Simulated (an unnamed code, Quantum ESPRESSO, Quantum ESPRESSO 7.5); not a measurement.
# silicene, 3×3 cell, one Si replaced by P: simulated STM images

Aim: filled- and empty-state images of silicene, 3×3 cell, one Si replaced by P in the Tersoff-Hamann picture.

Method: plane-wave DFT, PBE, GBRV ultrasoft pseudopotentials (geometry and cross-check by the unnamed code with PAW datasets; geometry under PBE), in Quantum ESPRESSO 7.5.

### 1. Set-up

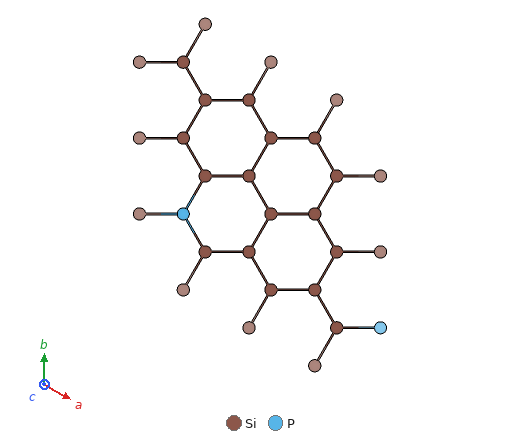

The cell as given, from above (silicon brown, phosphorus blue). Some periodic images of atoms are drawn too.

The cell holds 18 atoms: 17 Si and 1 P. Cell: a = 11.610 Å, b = 11.610 Å, c = 15.450 Å, α = 90.0°, β = 90.0°, γ = 120.0°. It derives from Si. Vacuum lies along c.

This sheet is a model structure: its symmetry is held, and its stability is not tested here.

### 2. Geometry from the unnamed code

A relaxation in the unnamed code fixes the structure of this slab for the runs on it.

input.yaml reads:

```yaml
crystal:
  lattice:
    - [11.61, 0.0, 0.0]
    - [-5.805, 10.0545549379, 0.0]
    - [0.0, 0.0, 15.45]
  atoms:
    - { symbol: Si, position: [0.2222222222, 0.1111111111, 0.4854368932] }
    - { symbol: Si, position: [0.2222222222, 0.4444444444, 0.4854368932] }
    - { symbol: Si, position: [0.2222222222, 0.7777777778, 0.4854368932] }
    - { symbol: Si, position: [0.5555555556, 0.1111111111, 0.4854368932] }
    - { symbol: Si, position: [0.5555555556, 0.4444444444, 0.4854368932] }
    - { symbol: Si, position: [0.5555555556, 0.7777777778, 0.4854368932] }
    - { symbol: Si, position: [0.8888888889, 0.1111111111, 0.4854368932] }
    - { symbol: Si, position: [0.8888888889, 0.4444444444, 0.4854368932] }
    - { symbol: Si, position: [0.8888888889, 0.7777777778, 0.4854368932] }
    - { symbol: P, position: [0.1111111111, 0.2222222222, 0.5145631068], spin: 1.0 }
    - { symbol: Si, position: [0.1111111111, 0.5555555556, 0.5145631068] }
    - { symbol: Si, position: [0.1111111111, 0.8888888889, 0.5145631068] }
    - { symbol: Si, position: [0.4444444444, 0.2222222222, 0.5145631068] }
    - { symbol: Si, position: [0.4444444444, 0.5555555556, 0.5145631068] }
    - { symbol: Si, position: [0.4444444444, 0.8888888889, 0.5145631068] }
    - { symbol: Si, position: [0.7777777778, 0.2222222222, 0.5145631068] }
    - { symbol: Si, position: [0.7777777778, 0.5555555556, 0.5145631068] }
    - { symbol: Si, position: [0.7777777778, 0.8888888889, 0.5145631068] }
magnetization:
  spin_polarized: true
kpoints:
  mp_grid: { grid: [3, 3, 1] }
hamiltonian:
  xc: pbe
scf:
  occupations: { method: fermi_dirac, width: 0.05 }
  convergence: { dr2_threshold: 1.0e-08 }
relax:
  f_tol: 0.02
output:
  write_potential: true
  write_density: true
  volumetric_format: npy
```

Started as:

```sh
> dft run input.yaml --threads 4 --pin off --max-ram 8192MiB --backend cpu --events-out ev --progress --plain --runs-dir out
```

Numbers of over 12 decimals in the logs are rounded to 6 here.

The program printed:

```text
Engine: dft, aarch64-unknown-linux-gnu
Pseudopotentials: kind: paw
Pseudopotential: Si, paw, valence charge 4, recommended cutoff 420 eV (normal), Si.paw
Pseudopotential: P, paw, valence charge 5, recommended cutoff 420 eV (normal), P.paw
Functional definition: PBE
  parameter kappa = 0.804
  parameter beta = 0.066725
  exchange = pbe_x(kappa = kappa, mu = beta*pi^2/3)
  correlation = pbe_c(beta = beta)
Crystal: 18 atoms, lattice volume = 1803.531 Å³
Basis set: ecut = 420 eV, 35325 PW (Γ), exchange–correlation on 160×160×216 points (8 copies of the dense FFT grid, shifted against one another)
Bands: 55, of which v1, the nominal top of the filled ones, is band 37 counted from 1 (36 counted from 0)
Symmetry: 6 space group operations
Space group: P3m1 (ITA 156), of the structure as read, at distance tolerance 1.2e-4 Å
Magnetic group: BNS 156.49 (UNI 1279), of the structure as read, at distance tolerance 1.2e-4 Å
k-points: 3 of 9 (time reversal used)
Non-local potential: Si, projectors of the file, l = 0: 2, l = 1: 2, l = 2: 2
Non-local potential: P, projectors of the file, l = 0: 2, l = 1: 2, l = 2: 2
PAW form: soft (Blöchl's): semilocal exchange-correlation on the pseudo side does not see the compensation charge
PAW one-centre angular grid: Si, 110 points (default); XC on 64 Gauss nodes
PAW one-centre angular grid: P, 110 points (default); XC on 64 Gauss nodes
Initial density: superposition of atomic densities (neutral atoms: chi_scale 0, normalization atom)
Starting moments: Σ|m| = 1 μB on 1 of 18 sites
Initial wavefunctions: pseudopotential atomic-orbital guess
Functional: x = pbe(κ = 0.804, μ = 0.219515), c = pbe(β = 0.066725)
SCF iter   1: F=—  HF=-11555.310502 eV  |F-HF|=—  |Δ(HF+E_count)|=         —  Δρ=1.04e-2 (↑1.01e-2 ↓1.04e-2)  dr2=8.21e0  dr2_m=8.55e-2  M=0.339 μB ∫|m|=0.428 μB  β_m=0.30  ethr=3.10e-3  ⟨swp⟩=8.3  Hψ=1876  notcnv=0  defer=6
preconditioner: auto → LDOS  [metal: Δε(μ)=0.027 eV  Ē_g=7.107 eV  σ=0.050 eV  W_gap=0.14  n_scr=108 (ndim 8)  ℏωp=7.4 eV  f_vac=0.625  D(μ)=7.12/eV (n_scr^D=22)]
spin=Collinear: LDOS preconditioning applied to the charge; magnetization (m = ρ↑ − ρ↓) channel mixes plain (no charge-response kernel on spin).
SCF iter   2: F=—  HF=-11553.927895 eV  |F-HF|=—  |Δ(HF+E_count)|=    1.38e0  Δρ=6.96e-3 (↑6.71e-3 ↓6.96e-3)  dr2=3.46e0  dr2_m=5.01e-2  M=0.298 μB ∫|m|=0.388 μB  β_m=0.30  ethr=3.10e-3  ⟨swp⟩=3.7  Hψ=647  notcnv=0  defer=10
SCF iter   3: F=—  HF=-11552.966517 eV  |F-HF|=—  |Δ(HF+E_count)|=   9.61e-1  Δρ=1.82e-3 (↑1.65e-3 ↓1.82e-3)  dr2=1.08e-1  dr2_m=2.86e-2  M=0.266 μB ∫|m|=0.355 μB  β_m=0.30  ethr=3.10e-3  ⟨swp⟩=3.5  Hψ=696  notcnv=0  defer=10
SCF iter   4: F=—  HF=-11553.009255 eV  |F-HF|=—  |Δ(HF+E_count)|=   4.27e-2  Δρ=1.15e-3 (↑1.04e-3 ↓1.15e-3)  dr2=1.75e-2  dr2_m=1.65e-2  M=0.242 μB ∫|m|=0.321 μB  β_m=0.30  ethr=1.48e-4  ⟨swp⟩=4.0  Hψ=737  notcnv=0  defer=20
SCF iter   5: F=—  HF=-11553.027061 eV  |F-HF|=—  |Δ(HF+E_count)|=   1.78e-2  Δρ=8.44e-4 (↑7.66e-4 ↓8.44e-4)  dr2=5.08e-3  dr2_m=9.68e-3  M=0.224 μB ∫|m|=0.294 μB  β_m=0.30  ethr=2.40e-5  ⟨swp⟩=2.3  Hψ=540  notcnv=0  defer=20
SCF iter   6: F=—  HF=-11553.037025 eV  |F-HF|=—  |Δ(HF+E_count)|=   9.96e-3  Δρ=6.31e-4 (↑5.54e-4 ↓6.31e-4)  dr2=1.41e-3  dr2_m=5.68e-3  M=0.208 μB ∫|m|=0.272 μB  β_m=0.30  ethr=6.96e-6  ⟨swp⟩=2.0  Hψ=437  notcnv=0  defer=20
SCF iter   7: F=—  HF=-11553.041086 eV  |F-HF|=—  |Δ(HF+E_count)|=   4.06e-3  Δρ=4.75e-4 (↑4.37e-4 ↓4.75e-4)  dr2=2.73e-4  dr2_m=3.41e-3  M=0.193 μB ∫|m|=0.252 μB  β_m=0.30  ethr=1.94e-6  ⟨swp⟩=2.0  Hψ=536  notcnv=0  defer=20
Mixer restart at iter 7: flushing history
spin-set hold released at iteration 7 (site moments contracting): the magnetisation degrees of freedom join the quasi-Newton model from the next iteration; the mixer history was flushed
SCF iter   8: F=—  HF=-11553.043466 eV  |F-HF|=—  |Δ(HF+E_count)|=   2.38e-3  Δρ=3.73e-4 (↑3.37e-4 ↓3.73e-4)  dr2=1.94e-4  dr2_m=2.07e-3  M=0.180 μB ∫|m|=0.235 μB  β_m=0.63  ethr=3.74e-7  ⟨swp⟩=2.0  Hψ=542  notcnv=0  defer=20
SCF iter   9: F=—  HF=-11553.047359 eV  |F-HF|=—  |Δ(HF+E_count)|=   3.89e-3  Δρ=6.12e-5 (↑4.74e-5 ↓6.12e-5)  dr2=3.65e-5  dr2_m=4.64e-5  M=0.122 μB ∫|m|=0.162 μB  β_m=0.82  ethr=2.66e-7  ⟨swp⟩=3.2  Hψ=777  notcnv=0  defer=20
SCF iter  10: F=—  HF=-11553.047470 eV  |F-HF|=—  |Δ(HF+E_count)|=   1.11e-4  Δρ=3.37e-5 (↑3.07e-5 ↓3.37e-5)  dr2=2.02e-5  dr2_m=1.57e-5  M=0.096 μB ∫|m|=0.130 μB  β_m=0.91  ethr=5.00e-8  ⟨swp⟩=3.0  Hψ=674  notcnv=0  defer=20
SCF iter  11: F=—  HF=-11553.047562 eV  |F-HF|=—  |Δ(HF+E_count)|=   9.20e-5  Δρ=2.23e-5 (↑2.07e-5 ↓2.23e-5)  dr2=9.11e-6  dr2_m=7.18e-6  M=0.070 μB ∫|m|=0.099 μB  β_m=0.96  ethr=2.76e-8  ⟨swp⟩=3.3  Hψ=705  notcnv=0  defer=20
SCF iter  12: F=—  HF=-11553.047797 eV  |F-HF|=—  |Δ(HF+E_count)|=   2.35e-4  Δρ=1.54e-5 (↑1.50e-5 ↓1.54e-5)  dr2=2.50e-6  dr2_m=3.66e-6  M=0.047 μB ∫|m|=0.070 μB  β_m=0.98  ethr=1.25e-8  ⟨swp⟩=3.2  Hψ=727  notcnv=0  defer=20
SCF iter  13: F=—  HF=-11553.047829 eV  |F-HF|=—  |Δ(HF+E_count)|=   3.21e-5  Δρ=1.08e-5 (↑1.08e-5 ↓9.79e-6)  dr2=2.27e-6  dr2_m=1.61e-6  M=0.031 μB ∫|m|=0.047 μB  β_m=0.99  ethr=3.42e-9  ⟨swp⟩=3.7  Hψ=773  notcnv=0  defer=20
SCF iter  14: F=—  HF=-11553.047853 eV  |F-HF|=—  |Δ(HF+E_count)|=   2.38e-5  Δρ=4.03e-6 (↑4.03e-6 ↓3.79e-6)  dr2=7.02e-7  dr2_m=1.88e-7  M=0.009 μB ∫|m|=0.014 μB  β_m=0.99  ethr=3.11e-9  ⟨swp⟩=3.8  Hψ=805  notcnv=0  defer=20
SCF iter  15: F=—  HF=-11553.047855 eV  |F-HF|=—  |Δ(HF+E_count)|=   2.20e-6  Δρ=2.19e-6 (↑2.19e-6 ↓1.62e-6)  dr2=4.44e-7  dr2_m=2.67e-8  M=0.003 μB ∫|m|=0.005 μB  β_m=0.87  ethr=9.61e-10  ⟨swp⟩=4.2  Hψ=872  notcnv=0  defer=20
SCF iter  16: F=—  HF=-11553.047855 eV  |F-HF|=—  |Δ(HF+E_count)|=   2.35e-7  Δρ=6.56e-7 (↑6.56e-7 ↓5.46e-7)  dr2=6.42e-8  dr2_m=3.17e-9  M=0.001 μB ∫|m|=0.001 μB  β_m=0.82  ethr=6.08e-10  ⟨swp⟩=2.2  Hψ=536  notcnv=0  defer=20
SCF iter  17: F=—  HF=-11553.047855 eV  |F-HF|=—  |Δ(HF+E_count)|=   1.08e-8  Δρ=4.03e-7 (↑4.03e-7 ↓3.11e-7)  dr2=4.14e-9  dr2_m=1.78e-9  M=0.000 μB ∫|m|=0.000 μB  β_m=0.91  ethr=1.37e-11  ⟨swp⟩=7.5  Hψ=2439  notcnv=0
SCF iter  18: F=—  HF=-11553.047855 eV  |F-HF|=—  |Δ(HF+E_count)|=   7.72e-9  Δρ=1.72e-7 (↑1.62e-7 ↓1.72e-7)  dr2=2.00e-9  dr2_m=3.72e-10  M=0.000 μB ∫|m|=0.000 μB  β_m=0.95  ethr=5.67e-12  ⟨swp⟩=9.2  Hψ=1965  notcnv=0
SCF iter  19: F=-11553.047855 eV  HF=-11553.047855 eV  |F-HF|=6.13e-10  |Δ(HF+E_count)|=   1.67e-9  Δρ=6.45e-8 (↑6.45e-8 ↓6.43e-8)  dr2=3.31e-10  dr2_m=4.06e-11  M=0.000 μB ∫|m|=0.000 μB  ethr=2.74e-12  ⟨swp⟩=8.3  Hψ=1854  notcnv=0
[...]
iter 10 did not close the SCF: its close was put off for a magnetic moment that had not settled (scf_convergence_deferred on its scf_iter line)
SCF iter  10: F=-11553.116923 eV  HF=-11553.116923 eV  |F-HF|=2.84e-9  |Δ(HF+E_count)|=   8.34e-9  Δρ=2.87e-7 (↑2.87e-7 ↓2.64e-7)  dr2=3.85e-10  dr2_m=1.24e-9  M=0.002 μB ∫|m|=0.002 μB  β_m=0.91  ethr=1.00e-12  ⟨swp⟩=6.3  Hψ=1945  notcnv=0
iter 11 did not close the SCF: its close was put off for a magnetic moment that had not settled (scf_convergence_deferred on its scf_iter line)
SCF iter  11: F=-11553.116923 eV  HF=-11553.116923 eV  |F-HF|=1.41e-9  |Δ(HF+E_count)|=   1.01e-8  Δρ=2.47e-7 (↑2.11e-7 ↓2.47e-7)  dr2=9.17e-10  dr2_m=8.25e-10  M=0.001 μB ∫|m|=0.002 μB  β_m=0.95  ethr=1.00e-12  ⟨swp⟩=5.8  Hψ=2057  notcnv=0
iter 12 did not close the SCF: its close was put off for a magnetic moment that had not settled (scf_convergence_deferred on its scf_iter line)
SCF iter  12: F=-11553.116923 eV  HF=-11553.116923 eV  |F-HF|=5.46e-11  |Δ(HF+E_count)|=   1.39e-8  Δρ=1.71e-7 (↑1.71e-7 ↓1.48e-7)  dr2=1.12e-9  dr2_m=3.61e-10  M=0.001 μB ∫|m|=0.001 μB  β_m=0.94  ethr=1.00e-12  ⟨swp⟩=6.0  Hψ=2153  notcnv=0
iter 13 did not close the SCF: its close was put off for a magnetic moment that had not settled (scf_convergence_deferred on its scf_iter line)
SCF iter  13: F=-11553.116923 eV  HF=-11553.116923 eV  |F-HF|=2.66e-9  |Δ(HF+E_count)|=   7.16e-9  Δρ=1.31e-7 (↑1.13e-7 ↓1.31e-7)  dr2=3.34e-9  dr2_m=1.50e-10  M=0.000 μB ∫|m|=0.001 μB  β_m=0.75  ethr=1.00e-12  ⟨swp⟩=6.2  Hψ=2145  notcnv=0  recentre
iter 14 did not close the SCF: its close was put off for a magnetic moment that had not settled (scf_convergence_deferred on its scf_iter line)
SCF iter  14: F=-11553.116923 eV  HF=-11553.116923 eV  |F-HF|=9.09e-11  |Δ(HF+E_count)|=   1.46e-9  Δρ=8.34e-8 (↑8.34e-8 ↓7.66e-8)  dr2=3.86e-10  dr2_m=9.17e-11  M=0.000 μB ∫|m|=0.000 μB  β_m=0.75  ethr=1.00e-12  ⟨swp⟩=6.0  Hψ=2019  notcnv=0
SCF iter  15: F=-11553.116923 eV  HF=-11553.116923 eV  |F-HF|=6.18e-11  |Δ(HF+E_count)|=  8.15e-10  Δρ=4.88e-8 (↑4.88e-8 ↓4.07e-8)  dr2=1.56e-10  dr2_m=2.80e-11  M=0.000 μB ∫|m|=0.000 μB  ethr=1.00e-12  ⟨swp⟩=6.0  Hψ=1971  notcnv=0
the starting moments were not kept: the SCF closed with an absolute magnetisation of 1.2e-4 μB, where they sum to 1 μB in size (1 site). That is at most 0.1 of that sum. Measured as dr2_m measures the in/out step, that magnetisation stands 2.1e-10 eV from none, at or under the dr2_threshold of 1.0e-8 eV: it is no larger than a step whose dr2_m would equal this threshold.
SCF 5 converged in 15 iterations: F = -11553.116923 eV  dr2 = 1.56e-10
relax step   5: F+E_penalty+E_count = -11553.11692309 eV  Δ(F+E_penalty+E_count) = -5.052e-4 eV  max|allowed force component| = 5.175e-3 eV/Å  Δτ_max = 0.0119 Å  (15 SCF iters, accepted)
NSCF: frozen V_eff on 3 k-points
the band table was solved once a step of the walk had ended and its energy, with any forces and stress, was formed, with the checks that follow a solve (2129 applications of the Hamiltonian). They found nothing against the state; the energy, forces and stress were not computed again (output.eigenvalues in the input reference)
SCF converged after 15 iterations
Magnetization: 0.0001 μB (36.5000 up, 36.5000 down)
Absolute magnetization: 0.0001 μB (∫|ρ↑−ρ↓|, with the PAW one-centre terms)
Spin contamination: 0.0000 ħ² per cell (⟨S²⟩ above its minimum at these occupations)
Per-site moments (μB) at R_I (Å): [(3.216031000178307e-6, 0.941545), (3.216031000179602e-6, 0.941545), (2.1303760539804976e-6, 0.942205), (2.1303760539821815e-6, 0.942205), (3.6433523533312174e-6, 0.941283), (2.1303760539827825e-6, 0.942205), (3.2160310001804227e-6, 0.941545), (3.6433523533342146e-6, 0.941283), (3.643352353330928e-6, 0.941283), (3.131514564077937e-6, 0.941545), (-1.5061227320044556e-6, 0.943036), (-1.5061227320129149e-6, 0.943036), (-1.50612273199512e-6, 0.943036), (-1.506122732001941e-6, 0.943036), (-1.3732476854723688e-6, 0.942205), (-1.5061227319914451e-6, 0.943036), (-1.7666810359991589e-6, 0.941283), (-1.5061227320054277e-6, 0.943036)]
Free energy (F): -11553.116923 eV
Harris-Foulkes:  -11553.116923 eV  (|F-HF|=6.18e-11)
Internal energy: -11553.058790 eV  (E = F + TS)
E sigma→0 (E₀):  -11553.087856 eV
Entropy (-TS):   -0.058134 eV (-3.230 meV/atom)
Fermi energy:    -2.075230 eV
--- Per-component energies (eV) ---
  E_band       = -539.308595
  E_kinetic    = 724.811791
  E_local      = -8222.343467  (includes V_loc(G=0)·N_el)
  E_nonlocal   = 476.205966
  E_hartree    = 3678.904851
  E_xc         = -980.821656
  E_vxc        = -828.957992  (∫ρ·V_xc dr)
  E_paw        = -9283.732415  (= ΣΔE_a)
  E_vpaw       = -46.834688  (= ΣTr[D̂ρ^β])
  E_aug_tail   = 0.000112  (compensation charges beyond the density's cutoff)
  E_ewald      = 2053.916027
  E_smearing   = -0.058134  (= −TS)
  E_closure    = -0.000000  (closes the sum)
  Σ components = -11553.116923   (vs F -11553.116923, Δ=0.00e0)
--- Forces (eV/Å), atoms counted from 1 ---
  atom   1  Si    -0.00201729     0.00116469     0.00040900
  atom   2  Si     0.00000000    -0.00232937     0.00040900
  atom   3  Si    -0.00392106    -0.00226383     0.00076213
  atom   4  Si     0.00000000     0.00452766     0.00076213
  atom   5  Si     0.00181571     0.00104830     0.00051666
  atom   6  Si     0.00392106    -0.00226383     0.00076213
  atom   7  Si     0.00201729     0.00116469     0.00040900
  atom   8  Si    -0.00181571     0.00104830     0.00051666
  atom   9  Si     0.00000000    -0.00209660     0.00051666
  atom  10  P     -0.00000000    -0.00000000     0.00078561
  atom  11  Si     0.00373969     0.00381594    -0.00098907
  atom  12  Si     0.00517454     0.00133070    -0.00098907
  atom  13  Si     0.00143485    -0.00514663    -0.00098907
  atom  14  Si    -0.00373969     0.00381594    -0.00098907
  atom  15  Si    -0.00000000    -0.00000000    -0.00048270
  atom  16  Si    -0.00143485    -0.00514663    -0.00098907
  atom  17  Si    -0.00000000    -0.00000000     0.00057234
  atom  18  Si    -0.00517454     0.00133070    -0.00098907
  max |Σ_I F_I| component: 4.21e-6 eV/Å
--- Band table (eV; the first three rows and the last of 6) ---
  k-point 0 ↑: bands = [... 33 lower, -3.6788, -2.7904, -2.4498, -2.4498, -2.3929, -1.5973, -1.2885, -1.2885, ... 14 higher]
  k-point 1 ↑: bands = [... 33 lower, -3.6283, -3.2942, -3.1418, -2.0235, -1.7713, -1.7063, -1.3777, -1.2506, ... 14 higher]
  k-point 2 ↑: bands = [... 33 lower, -3.4599, -3.3494, -3.2461, -2.0616, -1.8687, -1.8381, -1.1455, -0.9741, ... 14 higher]
  k-point 2 ↓: bands = [... 33 lower, -3.4599, -3.3494, -3.2461, -2.0616, -1.8687, -1.8381, -1.1455, -0.9741, ... 14 higher]
--- Relaxed structure (5 steps of the walk, 5 accepted, 0 SCFs on fresh bases) ---
  F+E_penalty+E_count = -11553.11692309 eV   max|allowed force component| = 5.175e-3 eV/Å
  atoms:
    - { symbol: Si, position: [0.219930, 0.113403, 0.482410] }
    - { symbol: Si, position: [0.219930, 0.439860, 0.482410] }
    - { symbol: Si, position: [0.221890, 0.777612, 0.482998] }
    - { symbol: Si, position: [0.555722, 0.111443, 0.482998] }
    - { symbol: Si, position: [0.555825, 0.444579, 0.484924] }
    - { symbol: Si, position: [0.555722, 0.777612, 0.482998] }
    - { symbol: Si, position: [0.893473, 0.113403, 0.482410] }
    - { symbol: Si, position: [0.888754, 0.444579, 0.484924] }
    - { symbol: Si, position: [0.888754, 0.777509, 0.484924] }
    - { symbol: P, position: [0.111111, 0.222222, 0.524432] }
    - { symbol: Si, position: [0.111040, 0.553986, 0.516026] }
    - { symbol: Si, position: [0.111040, 0.890388, 0.516026] }
    - { symbol: Si, position: [0.442946, 0.222293, 0.516026] }
    - { symbol: Si, position: [0.442946, 0.553986, 0.516026] }
    - { symbol: Si, position: [0.444444, 0.888889, 0.512661] }
    - { symbol: Si, position: [0.779348, 0.222293, 0.516026] }
    - { symbol: Si, position: [0.777778, 0.555556, 0.515751] }
    - { symbol: Si, position: [0.779348, 0.890388, 0.516026] }
```

The job ended after 2.5 min (4 threads of Arm Neoverse V2, shared host; peak memory 2.5 GiB; 9.9 min of CPU time).

Relaxation path:

```csv
step,energy less that of the first step (eV),largest force component (eV/Å)
1,0.0000,0.2857
2,-0.0447,0.1605
3,-0.0672,0.0812
4,-0.0686,0.0228
5,-0.0691,0.0052
```

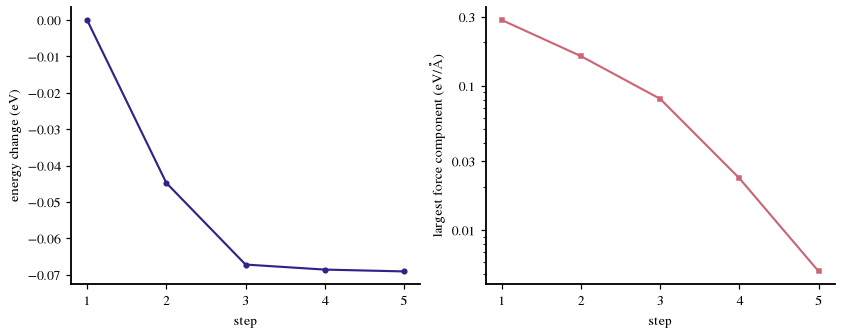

Energy and largest force along the relaxation.

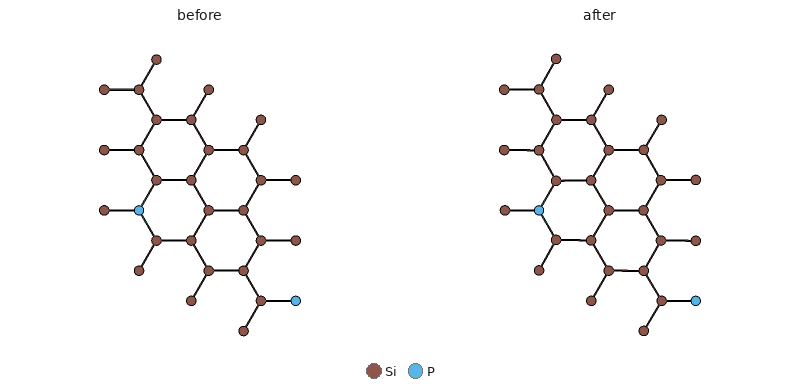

Before and after, at one scale.

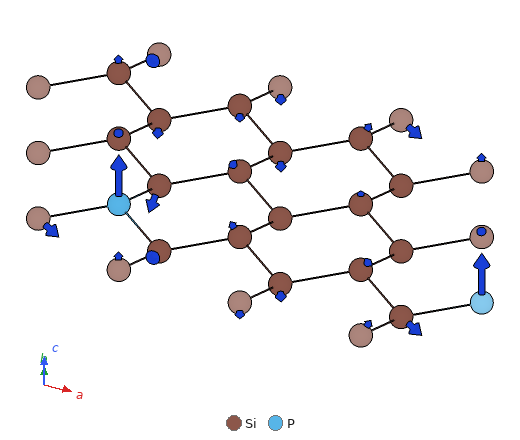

Displacements in the relaxation, exaggerated; the longest in the cell stands for 0.15 Å. Some periodic images of atoms are drawn too.

The atoms that moved most (Å):

```csv
atom,dx,dy,dz,length
P10,0.000,0.000,0.152,0.152
Si7,0.040,0.023,-0.047,0.066
Si1,-0.040,0.023,-0.047,0.066
Si2,0.000,-0.046,-0.047,0.066
Si6,0.003,-0.002,-0.038,0.038
Si3,-0.003,-0.002,-0.038,0.038
Si4,0.000,0.003,-0.038,0.038
Si15,0.000,0.000,-0.029,0.029
```

Final coordinates:

```cif
data_structure
_symmetry_space_group_name_H-M 'P 1'
_symmetry_Int_Tables_number 1
_cell_length_a 11.6100
_cell_length_b 11.6100
_cell_length_c 15.4500
_cell_angle_alpha 90.000
_cell_angle_beta 90.000
_cell_angle_gamma 120.000
_cell_volume 1803.53
loop_
_atom_site_label
_atom_site_type_symbol
_atom_site_fract_x
_atom_site_fract_y
_atom_site_fract_z
_atom_site_occupancy
Si1 Si 0.21993 0.11340 0.48241 1
Si2 Si 0.21993 0.43986 0.48241 1
Si3 Si 0.22189 0.77761 0.48300 1
Si4 Si 0.55572 0.11144 0.48300 1
Si5 Si 0.55582 0.44458 0.48492 1
Si6 Si 0.55572 0.77761 0.48300 1
Si7 Si 0.89347 0.11340 0.48241 1
Si8 Si 0.88875 0.44458 0.48492 1
Si9 Si 0.88875 0.77751 0.48492 1
P10 P 0.11111 0.22222 0.52443 1
Si11 Si 0.11104 0.55399 0.51603 1
Si12 Si 0.11104 0.89039 0.51603 1
Si13 Si 0.44295 0.22229 0.51603 1
Si14 Si 0.44295 0.55399 0.51603 1
Si15 Si 0.44444 0.88889 0.51266 1
Si16 Si 0.77935 0.22229 0.51603 1
Si17 Si 0.77778 0.55556 0.51575 1
Si18 Si 0.77935 0.89039 0.51603 1
```

The relaxation lowers the energy by 4 meV an atom.

Numbers from this step:

| Property | Result |
| --- | --- |
| free energy | -11553.1169 eV |
| energy at zero smearing | -11553.0879 eV |
| smearing term TS | 0.05813 eV |
| Fermi energy | -2.075 eV |
| symmetry operations | 6 |

(Continued in part 2 of 4.)

[Logs are printed without paths, hosts, clocks, repeated set-up lines and the standing remarks that a program may print on its own settings, such as how far it seeks lower states.]

[Hosts, paths, dates, database ids (printed as entryN), source tags and the programs' standing remarks are cut or masked in the printed files.]

[Maps of the electrostatic potential energy from the unnamed code leave out the sawtooth potential of an applied field or a dipole correction, so their vacuum need not be flat; planar profiles and work functions include it.]
